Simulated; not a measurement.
## Run report: ZnH2Cl2O, geometry relaxation

The run: geometry relaxation of ZnH2Cl2O. Method and program: RKS B3LYP-D4/def2-mTZVP.

It belongs to a series of runs on one base structure; here: end point A relaxed. Figures and captions count atoms from 1; the log counts them from 0 in places.

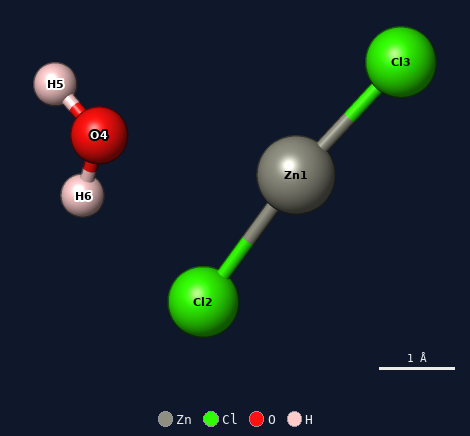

Figure 1. The input geometry (ball-and-stick view, seen at a tilt; atoms are numbered from 1 in the order of the input). Sticks mark near contacts. Bond lengths as drawn: Cl–Zn 2.11 to 2.21 Å and H–O 0.97 to 0.99 Å.

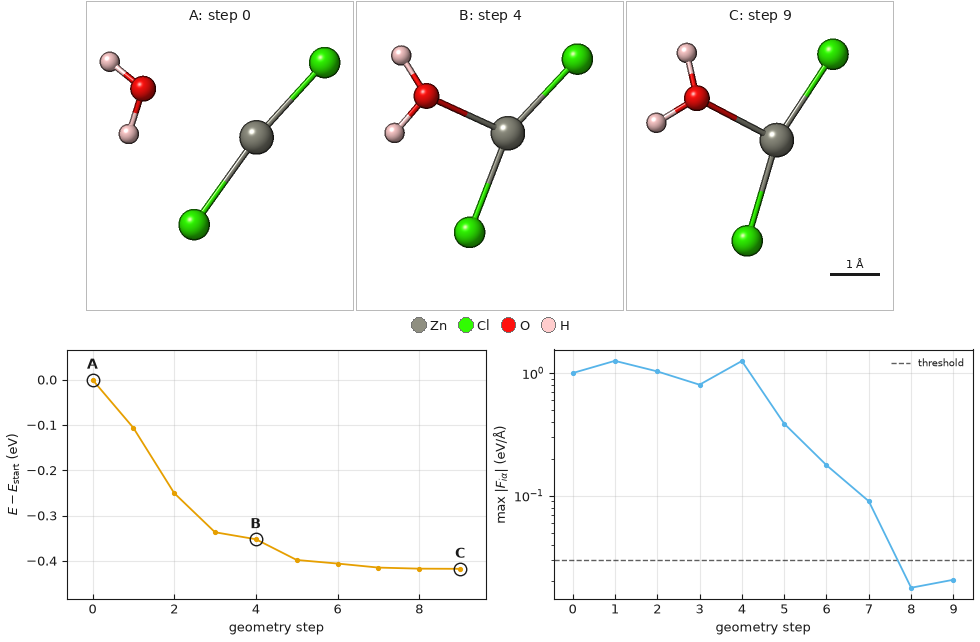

Figure 2. Frames of the relaxation (ball-and-stick view, seen at a tilt) above the curves, on which the letters mark them (the first geometry is step 0 here and step 1 in the log).

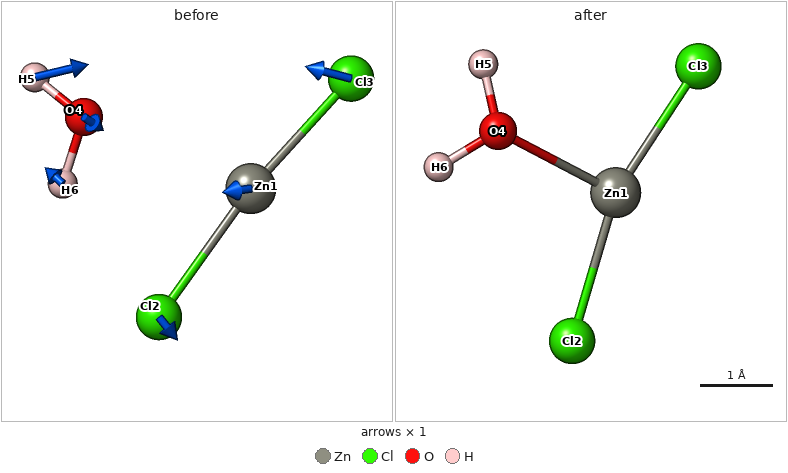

Figure 3. Before (left) and after (right) the relaxation, at one scale (ball-and-stick view, seen at a tilt). The blue arrows give the displacements, at true length. The largest move after the best rigid fit is that of H5, 0.78 Å. Largest moves by element: H 0.78 Å, Cl 0.70 Å, Zn 0.47 Å, O 0.42 Å. Among the contacts that change: Zn1–O4 2.977 → 2.148 Å, Zn1–Cl2 2.210 → 2.151 Å, Zn1–Cl3 2.113 → 2.149 Å, O4–H6 0.986 → 0.969 Å. New bonds form: Zn1–O4 (2.98 → 2.15 Å). Among the angles that change: Cl2–Zn1–Cl3 171.5° → 158.8°, H5–O4–H6 104.9° → 107.9°. The energy falls by 0.418 eV in 9 geometry steps. Largest force component: 1 eV/Å at the start, 0.021 eV/Å at the end. (Atoms are counted from 1 in the order of the input.)

These pictures come from the run below.

Input
```yaml
crystal:
  periodic: [false, false, false]
  atoms:
    - { symbol: Zn, position_ang: [0.413775, 0.053137, -0.064473] }
    - { symbol: Cl, position_ang: [0.492012, -0.040277, 2.142253] }
    - { symbol: Cl, position_ang: [0.648875, 0.099756, -2.163461] }
    - { symbol: O, position_ang: [-2.450715, 0.049876, 0.746663] }
    - { symbol: H, position_ang: [-3.00345, -0.736056, 0.638448] }
    - { symbol: H, position_ang: [-2.029097, -0.056136, 1.631869] }
basis:
  gaussian: { orbitals: def2-mTZVP }
hamiltonian:
  xc: b3lyp
  dispersion: d4
relax:
  f_tol: 0.03
  max_steps: 50
```

Run as:
```bash
dft run input.yaml --threads 4 --pin off --max-ram 5120MiB --backend cpu --events-out ev --progress --plain --runs-dir out
```

Output
```
The last accepted step is kept in [file] (removed where the run ends without a failure and the disk answers)
Engine: dft, x86_64-unknown-linux-gnu
Functional definition: B3LYP
  parameter a0 = 0.2
  parameter ax = 0.72
  parameter ac = 0.81
  exchange = (1 - a0 - ax)*slater_x + ax*b88_x + a0*exact_x
  correlation = (1 - ac)*vwn_rpa_c + ac*lyp_c
1089 factors; integrals over basis functions are off by at most 5.1e-4 eV
mean field evaluation 1: about -75544.4285 eV, gradient 6.7e1 eV
mean field evaluation 2: about -75525.1129 eV, gradient 1.3e2 eV
mean field evaluation 4: about -75551.3536 eV, gradient 5.6e0 eV
mean field evaluation 8: about -75551.4912 eV, gradient 3.7e-1 eV
mean field evaluation 16: about -75551.4916 eV, gradient 1.2e-5 eV
mean field -75551.49162308 eV, -2776.4661065080 hartree, gradient 1.4e-5 eV, S^2 0.000000; 0 other end points of the search recorded, 0 dependent functions left out
the calculation of the forces begins
reference -75551.49188483 eV, -2776.4661161270 hartree; 37, 37 occupied and 70, 70 virtual orbitals, 1089 factors
relax step   1: F+E_penalty+E_count = -75551.67422883 eV  Δ(F+E_penalty+E_count) = +0.000e0 eV  max|allowed force component| = 1.002e0 eV/Å  Δτ_max = 0.0000 Å  (28 SCF iters, accepted)
these checks for a lower state are left out or cut short: starts, cluster_reference, orbital_swaps, neighbouring_geometries, increment
1089 factors; integrals over basis functions are off by at most 5.2e-4 eV
mean field -75551.58802309 eV, -2776.4696491427 hartree, gradient 1.7e-5 eV, S^2 0.000000; 0 other end points of the search recorded, 0 dependent functions left out
the calculation of the forces begins
reference -75551.58828575 eV, -2776.4696587954 hartree; 37, 37 occupied and 70, 70 virtual orbitals, 1089 factors
relax step   2: F+E_penalty+E_count = -75551.78033282 eV  Δ(F+E_penalty+E_count) = -1.061e-1 eV  max|allowed force component| = 1.261e0 eV/Å  Δτ_max = 0.1954 Å  (30 SCF iters, accepted)
these checks for a lower state are left out or cut short: starts, cluster_reference, orbital_swaps, neighbouring_geometries, increment
1089 factors; integrals over basis functions are off by at most 5.2e-4 eV
mean field -75551.72671419 eV, -2776.4747459467 hartree, gradient 1.0e-5 eV, S^2 0.000000; 0 other end points of the search recorded, 0 dependent functions left out
the calculation of the forces begins
reference -75551.72697335 eV, -2776.4747554707 hartree; 37, 37 occupied and 70, 70 virtual orbitals, 1089 factors
relax step   3: F+E_penalty+E_count = -75551.92450562 eV  Δ(F+E_penalty+E_count) = -1.442e-1 eV  max|allowed force component| = 1.034e0 eV/Å  Δτ_max = 0.1949 Å  (31 SCF iters, accepted)
these checks for a lower state are left out or cut short: starts, cluster_reference, orbital_swaps, neighbouring_geometries, increment
1089 factors; integrals over basis functions are off by at most 5.1e-4 eV
mean field evaluation 32: about -75551.5593 eV, gradient 7.9e0 eV
mean field -75551.80481203 eV, -2776.4776159894 hartree, gradient 1.2e-5 eV, S^2 0.000000; 0 other end points of the search recorded, 0 dependent functions left out
the calculation of the forces begins
reference -75551.80506685 eV, -2776.4776253541 hartree; 37, 37 occupied and 70, 70 virtual orbitals, 1089 factors
relax step   4: F+E_penalty+E_count = -75552.01099098 eV  Δ(F+E_penalty+E_count) = -8.649e-2 eV  max|allowed force component| = 8.052e-1 eV/Å  Δτ_max = 0.1904 Å  (30 SCF iters, accepted)
these checks for a lower state are left out or cut short: starts, cluster_reference, orbital_swaps, neighbouring_geometries, increment
1089 factors; integrals over basis functions are off by at most 5.6e-4 eV
mean field -75551.82207314 eV, -2776.4782503237 hartree, gradient 1.3e-5 eV, S^2 0.000000; 0 other end points of the search recorded, 0 dependent functions left out
the calculation of the forces begins
reference -75551.82232993 eV, -2776.4782597603 hartree; 37, 37 occupied and 70, 70 virtual orbitals, 1089 factors
relax step   5: F+E_penalty+E_count = -75552.02642239 eV  Δ(F+E_penalty+E_count) = -1.543e-2 eV  max|allowed force component| = 1.257e0 eV/Å  Δτ_max = 0.1950 Å  (30 SCF iters, accepted)
these checks for a lower state are left out or cut short: starts, cluster_reference, orbital_swaps, neighbouring_geometries, increment
1089 factors; integrals over basis functions are off by at most 6.2e-4 eV
mean field -75551.86912972 eV, -2776.4799796209 hartree, gradient 2.4e-5 eV, S^2 0.000000; 0 other end points of the search recorded, 0 dependent functions left out
the calculation of the forces begins
reference -75551.86938708 eV, -2776.4799890789 hartree; 37, 37 occupied and 70, 70 virtual orbitals, 1089 factors
relax step   6: F+E_penalty+E_count = -75552.07220387 eV  Δ(F+E_penalty+E_count) = -4.578e-2 eV  max|allowed force component| = 3.877e-1 eV/Å  Δτ_max = 0.1515 Å  (30 SCF iters, accepted)
these checks for a lower state are left out or cut short: starts, cluster_reference, orbital_swaps, neighbouring_geometries, increment
1089 factors; integrals over basis functions are off by at most 6.7e-4 eV
mean field -75551.87163107 eV, -2776.4800715438 hartree, gradient 8.8e-6 eV, S^2 0.000000; 0 other end points of the search recorded, 0 dependent functions left out
the calculation of the forces begins
reference -75551.87188741 eV, -2776.4800809643 hartree; 37, 37 occupied and 70, 70 virtual orbitals, 1089 factors
relax step   7: F+E_penalty+E_count = -75552.08013217 eV  Δ(F+E_penalty+E_count) = -7.928e-3 eV  max|allowed force component| = 1.776e-1 eV/Å  Δτ_max = 0.1999 Å  (31 SCF iters, accepted)
these checks for a lower state are left out or cut short: starts, cluster_reference, orbital_swaps, neighbouring_geometries, increment
1089 factors; integrals over basis functions are off by at most 7.2e-4 eV
mean field evaluation 64: about -75551.8824 eV, gradient 8.6e-4 eV
mean field -75551.88240932 eV, -2776.4804676373 hartree, gradient 2.3e-5 eV, S^2 0.000000; 0 other end points of the search recorded, 0 dependent functions left out
the calculation of the forces begins
reference -75551.88266597 eV, -2776.4804770689 hartree; 37, 37 occupied and 70, 70 virtual orbitals, 1089 factors
relax step   8: F+E_penalty+E_count = -75552.08902240 eV  Δ(F+E_penalty+E_count) = -8.890e-3 eV  max|allowed force component| = 9.023e-2 eV/Å  Δτ_max = 0.0842 Å  (30 SCF iters, accepted)
these checks for a lower state are left out or cut short: starts, cluster_reference, orbital_swaps, neighbouring_geometries, increment
1089 factors; integrals over basis functions are off by at most 7.5e-4 eV
mean field -75551.88481817 eV, -2776.4805561609 hartree, gradient 2.6e-5 eV, S^2 0.000000; 0 other end points of the search recorded, 0 dependent functions left out
the calculation of the forces begins
reference -75551.88507498 eV, -2776.4805655984 hartree; 37, 37 occupied and 70, 70 virtual orbitals, 1089 factors
relax step   9: F+E_penalty+E_count = -75552.09140445 eV  Δ(F+E_penalty+E_count) = -2.382e-3 eV  max|allowed force component| = 1.778e-2 eV/Å  Δτ_max = 0.0538 Å  (30 SCF iters, accepted)
these checks for a lower state are left out or cut short: starts, cluster_reference, orbital_swaps, neighbouring_geometries, increment
1089 factors; integrals over basis functions are off by at most 7.7e-4 eV
mean field -75551.88519499 eV, -2776.4805700089 hartree, gradient 2.3e-5 eV, S^2 0.000000; 0 other end points of the search recorded, 0 dependent functions left out
the calculation of the forces begins
reference -75551.88545187 eV, -2776.4805794488 hartree; 37, 37 occupied and 70, 70 virtual orbitals, 1089 factors
relax step  10: F+E_penalty+E_count = -75552.09177914 eV  Δ(F+E_penalty+E_count) = -3.747e-4 eV  max|allowed force component| = 2.066e-2 eV/Å  Δτ_max = 0.0336 Å  (30 SCF iters, accepted)
1089 factors; integrals over basis functions are off by at most 7.7e-4 eV
mean field evaluation 96: about -75551.8852 eV, gradient 1.2e-4 eV
mean field -75551.88519499 eV, -2776.4805700089 hartree, gradient 2.3e-5 eV, S^2 0.000000; 1 other end points of the search recorded, 0 dependent functions left out
the calculation of the forces begins
reference -75551.88545187 eV, -2776.4805794488 hartree; 37, 37 occupied and 70, 70 virtual orbitals, 1089 factors
Total energy: -75552.09203601 eV, -2776.4881712762 hartree
Atom 0 at     0.066433     0.062601     0.255601 Å, force    -0.000032    -0.002612     0.008174 eV/Å
Atom 1 at     0.871076     0.124834     2.249201 Å, force    -0.001306     0.000801    -0.004601 eV/Å
Atom 2 at     0.035299    -0.085689    -1.887951 Å, force     0.000820     0.000010    -0.006606 eV/Å
Atom 3 at    -2.034915     0.017739     0.696390 Å, force    -0.007255     0.001438     0.003032 eV/Å
Atom 4 at    -2.601438    -0.423192     0.044877 Å, force     0.012753     0.002701     0.020657 eV/Å
Atom 5 at    -2.265054    -0.325993     1.573181 Å, force    -0.004981    -0.002338    -0.020655 eV/Å
Dipole moment:    -0.928784    -0.232354     0.206727 e Å
```

Trajectory as extended XYZ (Å, eV, eV/Å), 10 frames, from step=1 to step=10
```
6
Properties=species:S:1:pos:R:3:forces:R:3 step=1 energy=-75551.67423
Zn    0.4138    0.0531   -0.0645   -0.3411  -0.0367   1.0017
Cl    0.4920   -0.0403    2.1423    0.0387   0.0384  -0.8824
Cl    0.6489    0.0998   -2.1635   -0.0015  -0.0014   0.0027
O    -2.4507    0.0499    0.7467    0.6779  -0.0605   0.5211
H    -3.0034   -0.7361    0.6384   -0.0111  -0.0140  -0.0052
H    -2.0291   -0.0561    1.6319   -0.3628   0.0742  -0.6379
6
Properties=species:S:1:pos:R:3:forces:R:3 step=2 energy=-75551.78033
Zn    0.3140    0.0525   -0.0262   -0.4459  -0.0843   0.4310
Cl    0.4687   -0.0391    2.1275    0.1731   0.0465  -0.1878
Cl    0.5911    0.0995   -2.1241   -0.0133   0.0074  -0.0092
O    -2.2766   -0.0083    0.6800   -0.2376  -0.7632   1.2605
H    -2.9836   -0.6944    0.6238    0.6066   0.5990  -0.2804
H    -2.0423   -0.0397    1.6503   -0.0829   0.1946  -1.2141
6
Properties=species:S:1:pos:R:3:forces:R:3 step=3 energy=-75551.92451
Zn    0.1317    0.0127    0.0301   -0.3072  -0.0248   0.2148
Cl    0.5477   -0.0176    2.1526   -0.0050   0.0091  -0.0746
Cl    0.5282    0.0988   -2.0572   -0.0790  -0.0227  -0.0138
O    -2.2018   -0.0121    0.6409   -0.1440  -0.6001   1.0341
H    -2.9259   -0.6729    0.5505    0.5816   0.4664  -0.2849
H    -2.0085   -0.0386    1.6143   -0.0464   0.1722  -0.8756
6
Properties=species:S:1:pos:R:3:forces:R:3 step=4 energy=-75552.01099
Zn   -0.0530   -0.0104    0.0698    0.3187   0.0256  -0.0350
Cl    0.5294   -0.0128    2.1711    0.0670   0.0054   0.0281
Cl    0.4349    0.0795   -2.0142   -0.1053  -0.0440   0.0429
O    -2.0701   -0.0077    0.6442   -0.8052  -0.4238   0.4830
H    -2.7829   -0.6490    0.4372    0.4510   0.3680  -0.1402
H    -1.9869   -0.0293    1.6232    0.0738   0.0688  -0.3787
6
Properties=species:S:1:pos:R:3:forces:R:3 step=5 energy=-75552.02642
Zn    0.0098    0.0283    0.1271    0.0730   0.0491   0.0205
Cl    0.6362    0.0678    2.2110   -0.0457  -0.0301  -0.1108
Cl    0.3257    0.0020   -1.9954   -0.0733  -0.0212   0.0904
O    -2.0763    0.0259    0.6696   -0.7051  -0.9870   0.9143
H    -2.7940   -0.5375    0.2776    0.8501   0.6159   0.3421
H    -2.0300   -0.2162    1.6414   -0.0991   0.3733  -1.2566
6
Properties=species:S:1:pos:R:3:forces:R:3 step=6 energy=-75552.07220
Zn    0.0333    0.0467    0.1799    0.0614   0.0089   0.0996
Cl    0.7867    0.0809    2.2155   -0.1199  -0.0074  -0.1486
Cl    0.2404   -0.0194   -1.9571   -0.0803  -0.0100   0.0746
O    -2.0774    0.0106    0.6799   -0.2415  -0.3421   0.2629
H    -2.7313   -0.5226    0.1885    0.2949   0.2171   0.0991
H    -2.1803   -0.2258    1.6246    0.0854   0.1334  -0.3877
6
Properties=species:S:1:pos:R:3:forces:R:3 step=7 energy=-75552.08013
Zn    0.0931    0.0591    0.2257   -0.1373  -0.0175  -0.0496
Cl    0.7604    0.0807    2.2647    0.0757   0.0123   0.0793
Cl    0.0479   -0.0467   -1.9104    0.0794  -0.0068  -0.1077
O    -2.0224    0.0143    0.6549   -0.1148  -0.0761   0.1776
H    -2.6367   -0.5063    0.1121    0.1180   0.0687   0.0305
H    -2.1709   -0.2307    1.5842   -0.0210   0.0195  -0.1301
6
Properties=species:S:1:pos:R:3:forces:R:3 step=8 energy=-75552.08902
Zn    0.0537    0.0556    0.2185    0.0162   0.0123  -0.0356
Cl    0.7865    0.1127    2.2433    0.0225  -0.0081   0.0084
Cl    0.1071   -0.0702   -1.9259   -0.0128  -0.0008   0.0410
O    -2.0360    0.0222    0.6963   -0.0747  -0.0738   0.0674
H    -2.6497   -0.4383    0.1033    0.0397   0.0168   0.0092
H    -2.1902   -0.3119    1.5958    0.0091   0.0536  -0.0902
6
Properties=species:S:1:pos:R:3:forces:R:3 step=9 energy=-75552.09140
Zn    0.0620    0.0603    0.2408    0.0037   0.0009   0.0011
Cl    0.8401    0.1160    2.2462    0.0070   0.0000   0.0038
Cl    0.0637   -0.0757   -1.9028   -0.0048  -0.0014   0.0008
O    -2.0357    0.0177    0.6945   -0.0148  -0.0030   0.0005
H    -2.6183   -0.4387    0.0686    0.0115   0.0035   0.0115
H    -2.2405   -0.3093    1.5840   -0.0027   0.0000  -0.0178
6
Properties=species:S:1:pos:R:3:forces:R:3 step=10 energy=-75552.09178
Zn    0.0664    0.0626    0.2556    0.0000  -0.0026   0.0082
Cl    0.8711    0.1248    2.2492   -0.0013   0.0008  -0.0046
Cl    0.0353   -0.0857   -1.8880    0.0008   0.0000  -0.0066
O    -2.0349    0.0177    0.6964   -0.0073   0.0014   0.0030
H    -2.6014   -0.4232    0.0449    0.0128   0.0027   0.0207
H    -2.2651   -0.3260    1.5732   -0.0050  -0.0023  -0.0207
```

Summary

| quantity | value |
| --- | --- |
| outcome | converged |
| total energy | −75552.0920 eV |
| mean-field energy | −75551.8855 eV |
| largest force (length of the vector) at the end | 0.024 eV/Å |
| hardware | 4 threads of AMD EPYC (Zen 5), 32 GiB of memory available, shared host |
| wall time | 7.9 s (CPU time 27 s) |
| peak memory | 0.27 GiB |
